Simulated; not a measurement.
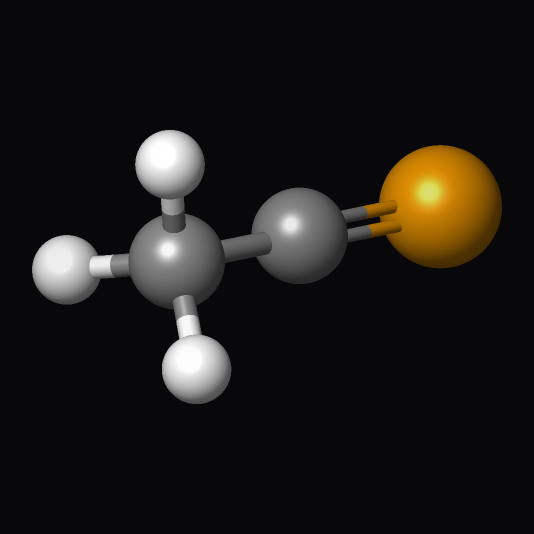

Rendered structure (ball-and-stick style). Double and triple bonds are drawn as two and three sticks. Colours: carbon grey, selenium orange, hydrogen white.

Charge +1, singlet. The computed structure is the end point of a PBE0-D4/def2-TZVP optimisation. No frequency run is at hand to confirm it as a minimum.

What is the molecular formula?

Answer. C₂H₃Se⁺, 6 atoms: 2 carbon, 3 hydrogen and 1 selenium.

Give a SMILES string for it.

Answer. C[C+]=[Se]

Count the bonded pairs by element.

Answer. 3 C–H, 1 C–C, 1 C–Se.

The PBE0-D4/def2-TZVP relaxation behind this (6 atoms in its input) took 11 s (wall time) on 2 threads of Arm Neoverse V2. The host was shared, so the time is rough. The program was a development build.
